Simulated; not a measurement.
# Band structure of TiSe₂

A single layer of TiSe₂ with a hexagonal cell, 3.2 Å from its lowest to its highest nuclei; a = 3.493 Å in the plane. The bands below were calculated with the PBE functional (a plane-wave cutoff of 420 eV and 9 × 9 × 1 k-points). Dots are the computed points. Zero is the top of the valence band.

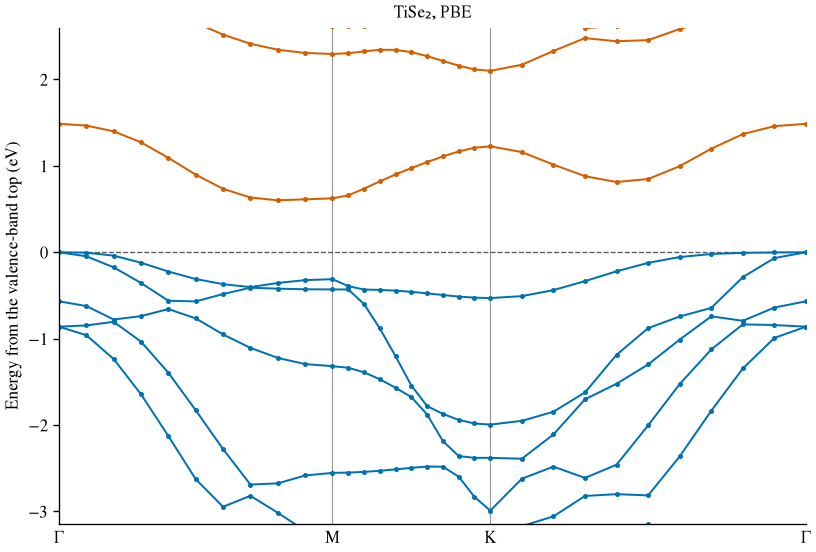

Along this path the valence-band top lies at Γ and the conduction-band bottom between M and Γ (about 20 % of the way from M). That makes an indirect gap of 0.60 eV. Vertical transitions start at 0.94 eV, at M. Gaps from PBE tend to fall short of measured ones, often by a third or more. Spin–orbit coupling isn't included.

| point | highest filled (eV) | lowest empty (eV) | difference (eV) |
| --- | --- | --- | --- |
| Γ | 0.00 | 1.49 | 1.49 |
| M | −0.31 | 0.62 | 0.94 |
| K | −0.53 | 1.23 | 1.76 |

Run time: 10 s on 8 threads of Arm Neoverse V1, shared host (SCF and bands, PBE, TiSe2, 3 atoms, k-mesh 9×9×1, cutoff 420 eV).
